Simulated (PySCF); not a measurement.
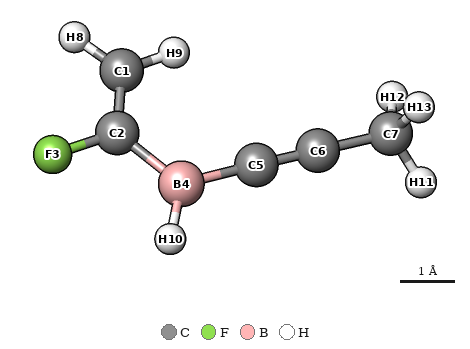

**Figure 1.** The structure (ball-and-stick view, seen at a tilt; atoms are numbered from 1 in the order of the input).

# What a change does: NMR shielding calculation on C$_{5}$H$_{6}$BF

System: C$_{5}$H$_{6}$BF, SMILES C=C(F)BC#CC.
Method of run A: GIAO PBE0/6-31G* NMR shielding, non-relativistic, gas phase (PySCF 2.14.0).

The geometry comes from this level: PBE0-D3(BJ)/def2-SVP. Text and figures count atoms from 1; the logs count them from 0 in places.

**Input file, run A**
```
{"job": {"kind": "nmr", "xc": "PBE0", "basis": "6-31G*", "pop": true}, "charge": 0, "multiplicity": 1}
C     -2.303552     0.661627    -0.555604
C     -2.205395    -0.579783    -0.056471
F     -3.330111    -1.292747     0.116836
B     -0.876833    -1.279162     0.344308
C      0.447540    -0.570726     0.203930
C      1.531816    -0.013403     0.107531
C      2.818280     0.645145     0.007947
H     -3.270542     1.097922    -0.821187
H     -1.395699     1.248855    -0.699879
H     -0.917167    -2.406834     0.776235
H      3.615514    -0.070915    -0.245485
H      2.809709     1.442590    -0.751162
H      3.080385     1.104837     0.974597
```

The first line tells a small driver script what to run in PySCF; the rest is the geometry in Å.

Launched with:
```bash
OMP_NUM_THREADS=1 python <driver script> task.json out
```

Hardware: 1 CPU thread, shared host.

**Output (run A)**
```
coarse grid: 11328 points
cycle   1  E = -318.3572012442  dE =  7.450e-01  |g| = 5.242e-01  |ddm| = 3.592e+00
cycle   2  E = -318.3287055908  dE =  2.850e-02  |g| = 6.625e-01  |ddm| = 9.950e-01
cycle   3  E = -318.4113531892  dE = -8.265e-02  |g| = 1.544e-01  |ddm| = 5.983e-01
cycle   4  E = -318.4165306423  dE = -5.177e-03  |g| = 6.362e-02  |ddm| = 1.719e-01
cycle   5  E = -318.4175132613  dE = -9.826e-04  |g| = 1.635e-02  |ddm| = 6.375e-02
cycle   6  E = -318.4175794506  dE = -6.619e-05  |g| = 2.809e-03  |ddm| = 1.646e-02
cycle   7  E = -318.4175813481  dE = -1.897e-06  |g| = 1.001e-03  |ddm| = 3.361e-03
final grid: 111088 points
cycle   8  E = -318.3752063513  dE = -2.447e-05  |g| = 7.417e-03  |ddm| = 2.684e-02
cycle   9  E = -318.3752003677  dE =  5.984e-06  |g| = 9.585e-03  |ddm| = 1.369e-02
cycle  10  E = -318.3752192921  dE = -1.892e-05  |g| = 1.706e-03  |ddm| = 7.666e-03
cycle  11  E = -318.3752199361  dE = -6.440e-07  |g| = 6.015e-04  |ddm| = 1.810e-03
cycle  12  E = -318.3752200241  dE = -8.799e-08  |g| = 1.218e-04  |ddm| = 5.489e-04
cycle  13  E = -318.3752200270  dE = -2.979e-09  |g| = 2.845e-05  |ddm| = 1.186e-04
cycle  14  E = -318.3752200272  dE = -1.904e-10  |g| = 1.350e-05  |ddm| = 3.464e-05
converged SCF energy = -318.3752200272

GIAO shielding tensors (ppm)
atom      isotropic    diamagn.    paramagn.     s11        s22        s33       span
  0 C       76.491     262.152    -185.661    -17.753     81.783    165.445    183.198
  1 C       23.962     250.385    -226.423    -76.084     51.219     96.752    172.836
  2 F      291.885     470.685    -178.800    181.897    280.487    413.271    231.374
  3 B       61.252     203.933    -142.682     18.542     38.697    126.516    107.974
  4 C      108.231     261.313    -153.082     23.269     32.981    268.442    245.172
  5 C       66.710     257.972    -191.262      6.448     28.880    164.802    158.355
  6 C      186.749     254.067     -67.318    180.047    180.731    199.469     19.422
  7 H       26.538      28.147      -1.609     24.396     25.983     29.236      4.840
  8 H       26.201      34.690      -8.489     24.593     24.769     29.240      4.646
  9 H       25.813      30.239      -4.425     23.967     26.026     27.447      3.481
 10 H       29.905      28.035       1.869     25.682     28.318     35.715     10.033
 11 H       29.991      30.073      -0.083     25.609     28.692     35.672     10.063
 12 H       29.926      28.980       0.946     26.142     28.249     35.386      9.244
```

Run B used a changed input.

**The two runs side by side**

```csv
quantity,run A,run B
outcome,converged,converged
total energy (hartree),−318.375220,−318.147202
HOMO (eV),−7.25,−7.49
LUMO (eV),−2.07,−2.30
dipole moment (D),3.32,3.43
shielding of C1 (ppm),76.5,74.0
shielding of C2 (ppm),24.0,17.8
shielding of F3 (ppm),291.9,291.2
shielding of B4 (ppm),61.3,56.8
shielding of C5 (ppm),108.2,104.5
shielding of C6 (ppm),66.7,60.5
shielding of H8 (ppm),26.5,25.8
SCF iterations,14,14
basis functions,110,128
wall time (shared host),9.8 s,12 s
```

Which change of the input explains these differences?

The change (lines with − go, lines with + come):
```diff
-"basis": "6-31G*"
+"basis": "def2-SVP"
```

The total energy of run B is 143.1 kcal/mol higher, which measures the change of settings and not a stability. The HOMO goes from −7.25 to −7.49 eV. The LUMO goes from −2.07 to −2.30 eV. The dipole moment goes from 3.32 to 3.43 D. Of all shieldings, the largest change is that of C6, by −6.3 ppm. The number of SCF iterations is the same. The basis functions go from 110 to 128.

**Output (run B)**
```
coarse grid: 11328 points
cycle   1  E = -318.0443872247  dE =  6.911e-01  |g| = 5.010e-01  |ddm| = 4.024e+00
cycle   2  E = -318.0123193951  dE =  3.207e-02  |g| = 6.510e-01  |ddm| = 1.057e+00
cycle   3  E = -318.0933646908  dE = -8.105e-02  |g| = 1.484e-01  |ddm| = 6.180e-01
cycle   4  E = -318.0980532139  dE = -4.689e-03  |g| = 6.532e-02  |ddm| = 1.642e-01
cycle   5  E = -318.0990980586  dE = -1.045e-03  |g| = 1.567e-02  |ddm| = 6.261e-02
cycle   6  E = -318.0991594108  dE = -6.135e-05  |g| = 2.988e-03  |ddm| = 1.742e-02
cycle   7  E = -318.0991615015  dE = -2.091e-06  |g| = 1.104e-03  |ddm| = 3.962e-03
final grid: 111088 points
cycle   8  E = -318.1471907633  dE = -2.353e-05  |g| = 6.482e-03  |ddm| = 2.640e-02
cycle   9  E = -318.1471867703  dE =  3.993e-06  |g| = 8.086e-03  |ddm| = 1.260e-02
cycle  10  E = -318.1472009687  dE = -1.420e-05  |g| = 1.522e-03  |ddm| = 6.903e-03
cycle  11  E = -318.1472014842  dE = -5.155e-07  |g| = 4.962e-04  |ddm| = 1.584e-03
cycle  12  E = -318.1472015428  dE = -5.864e-08  |g| = 1.130e-04  |ddm| = 4.596e-04
cycle  13  E = -318.1472015456  dE = -2.786e-09  |g| = 1.893e-05  |ddm| = 1.101e-04
cycle  14  E = -318.1472015457  dE = -1.110e-10  |g| = 6.140e-06  |ddm| = 3.256e-05
converged SCF energy = -318.1472015457

GIAO shielding tensors (ppm)
atom      isotropic    diamagn.    paramagn.     s11        s22        s33       span
  0 C       73.979     257.196    -183.217    -24.788     78.116    168.608    193.397
  1 C       17.815     255.701    -237.885    -86.164     44.393     95.217    181.381
  2 F      291.186     467.133    -175.947    176.494    279.448    417.616    241.122
  3 B       56.784     204.801    -148.017     12.157     32.538    125.656    113.499
  4 C      104.549     263.376    -158.827     18.666     26.935    268.046    249.380
  5 C       60.453     260.779    -200.326     -1.543     22.796    160.106    161.648
  6 C      187.266     250.620     -63.355    180.226    181.546    200.024     19.798
  7 H       25.831      28.166      -2.334     23.588     25.270     28.635      5.048
  8 H       25.527      35.775     -10.248     23.765     23.968     28.848      5.084
  9 H       25.368      31.107      -5.739     23.552     25.497     27.055      3.503
 10 H       29.257      26.517       2.740     24.768     27.435     35.568     10.800
 11 H       29.342      29.737      -0.395     24.661     27.811     35.553     10.892
 12 H       29.262      28.069       1.193     25.195     27.330     35.260     10.065
```

Hardware used for the timed runs behind this: one thread of Arm Neoverse V1. The machines were shared with other jobs.
